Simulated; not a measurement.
CH₆AsBSSe: several calculations on one system

## 1. Relaxation

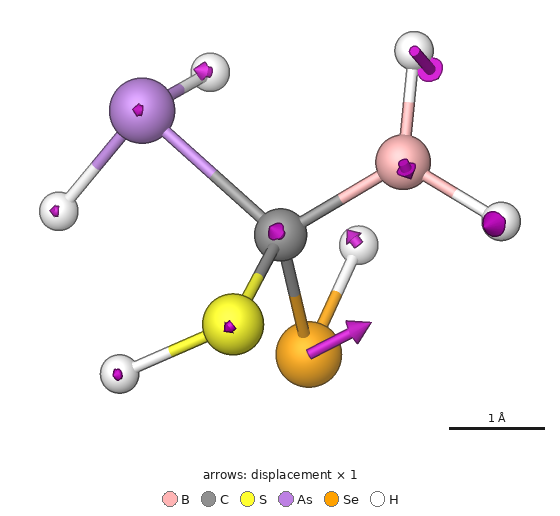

This is a relaxation of CH$_{6}$AsBSSe. The starting structure is drawn; purple arrows show the displacements, at their true length. The two geometries are superimposed by the best rigid fit.

The picture is a ball-and-stick view, seen from a free direction.

The run was meant to prepare an end point of a later path (torsion) calculation, from a guessed geometry; whether the relaxed structure still is that end point isn't judged here.

Theory: RKS PBE-D4/def2-SVP.

Input file:
```yaml
crystal:
  periodic: [false, false, false]
  atoms:
    - { symbol: B, position_ang: [-0.7791, 1.3151, 0.4316] }
    - { symbol: C, position_ang: [0.1533, 0.285, -0.221] }
    - { symbol: S, position_ang: [1.4247, 1.168, -1.1507] }
    - { symbol: As, position_ang: [1.0626, -0.7862, 1.2068] }
    - { symbol: Se, position_ang: [-0.8375, -0.8605, -1.4686] }
    - { symbol: H, position_ang: [-1.4175, 2.1254, -0.2792] }
    - { symbol: H, position_ang: [-0.9636, 1.4147, 1.593] }
    - { symbol: H, position_ang: [2.1284, -0.0024, -1.5637] }
    - { symbol: H, position_ang: [-0.3323, -1.5422, 1.5817] }
    - { symbol: H, position_ang: [1.4779, -1.8964, 0.2352] }
    - { symbol: H, position_ang: [-1.8516, -1.2776, -0.3444] }
basis:
  gaussian: { orbitals: def2-SVP }
hamiltonian:
  xc: pbe
  dispersion: d4
relax:
  f_tol: 0.015
  max_steps: 40
```

Run as
```bash
dft run input.yaml --threads 2 --pin off --max-ram 3072MiB --backend cpu --events-out ev --progress --plain --runs-dir out
```

**What did the optimiser do to the structure, and how much energy did it gain?**

The largest move after the best rigid fit is that of Se5, 0.76 Å. By element the largest moves are Se 0.76 Å, H 0.74 Å, B 0.24 Å, C 0.22 Å, S 0.13 Å, As 0.11 Å. Near-neighbour distances that change, for instance: B1–Se5 2.889 → 2.187 Å, C2–Se5 1.962 → 2.107 Å, As4–H9 1.630 → 1.543 Å, Se5–H11 1.570 → 1.488 Å. Bond angles that change, for instance: B1–C2–Se5 110.8° → 71.2°, B1–C2–As4 109.4° → 120.5°, B1–C2–S3 108.6° → 115.5°. Among other motions, torsion angles change about C2–Se5 by about 35°. After 9 accepted moves (12 points after the start) the energy has fallen by 23.4 kcal/mol. The largest force component goes from 1.5 to 0.0062 eV/Å. The line search rejected the trial steps at points 7, 9, 10 of the run, counted from 0.

## 2. Relaxation

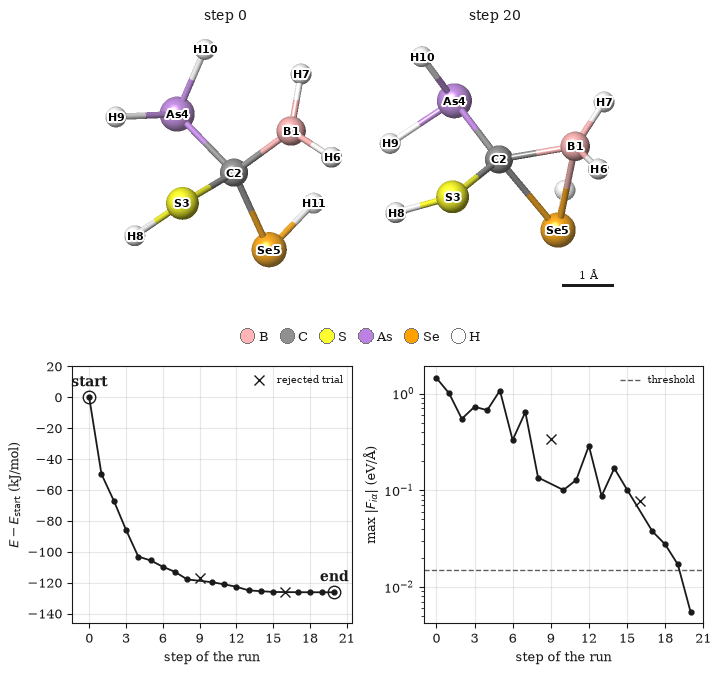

First and last geometry of a relaxation of CH$_{6}$AsBSSe, with the history of the run. Style: ball-and-stick. Shown face on.

The run was meant to prepare an end point of a later path (torsion) calculation, from a guessed geometry; whether the relaxed structure still is that end point isn't judged here.

Method: RKS PBE-D4/def2-SVP. Settings: no spin polarisation; force threshold 0.015 eV/Å; at most 40 steps.

Q: Did the run converge, and what did it change?

A: It converged. After 18 accepted moves (20 points after the start) the energy has fallen by 126.1 kJ/mol. The largest force component goes from 1.4 to 0.0055 eV/Å. The line search rejected the trial steps at points 9, 16 of the run, counted from 0. The atom that moves furthest after the best rigid fit is H9 (1.25 Å). By element the largest moves are H 1.25 Å, Se 0.59 Å, B 0.43 Å, C 0.37 Å, As 0.32 Å, S 0.24 Å. Among the contacts that change: B1–Se5 2.889 → 2.182 Å, C2–Se5 1.962 → 2.121 Å, As4–H9 1.630 → 1.547 Å, Se5–H11 1.570 → 1.491 Å. Bond angles that change, for instance: B1–C2–Se5 110.8° → 70.6°, S3–C2–As4 108.0° → 120.7°, B1–C2–As4 109.4° → 117.7°. Among other motions, torsion angles change about C2–Se5 by about 35°. Cost: 32 s on 2 threads of AMD EPYC 9R45 96-Core Processor (Zen 5), on a shared host, peak memory 0.24 GiB.

## 3. Path

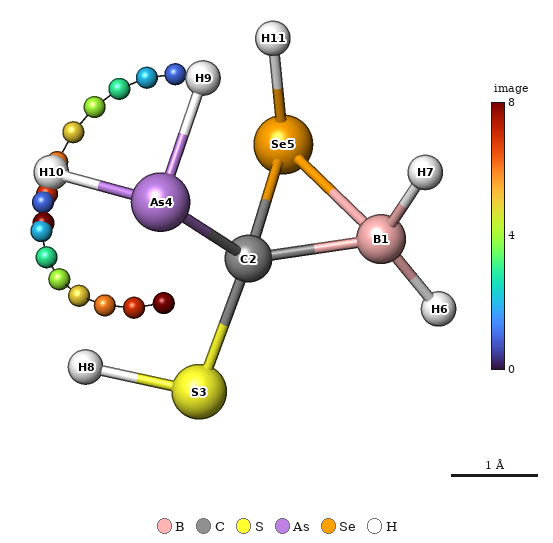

A nudged-elastic-band calculation for CH₆AsBSSe. Images are numbered from 0 (start) to 8 (end). The start is drawn whole; smaller spheres mark the moving atoms (H) in the later images, joined by lines and coloured by the number of the image. A ball-and-stick model, seen at a tilt.

Theory: RKS PBE-D4/def2-SVP. Run with 7 movable images; climbing image; force threshold 0.05 eV/Å; iteration limit 60; starting path by image-dependent pair potential.

Question: Describe the path and its energy.

Answer: The motion is a rotation about the C2–As4 bond by about 120°. No bond forms or breaks between the ends. Among the angles between lasting bonds that change up to the highest image: S3–C2–As4 113.5° → 118.2°, As4–C2–Se5 118.3° → 113.7°. The energy climbs by 3.12 kcal/mol to image 4 and then falls by 3.34 kcal/mol, so the end point sits at −0.22 kcal/mol. The band converged in 4 iterations. The largest component of the band force went from 0.56 to 0.048 eV/Å. The climbing image converged on the top of the path. Its vibrational analysis gives one imaginary mode (180i cm⁻¹), as a transition state must have.

Cost: 47 s on 2 threads of AMD EPYC 9R45 96-Core Processor (Zen 5), with other jobs on the host, peak memory 0.24 GiB.
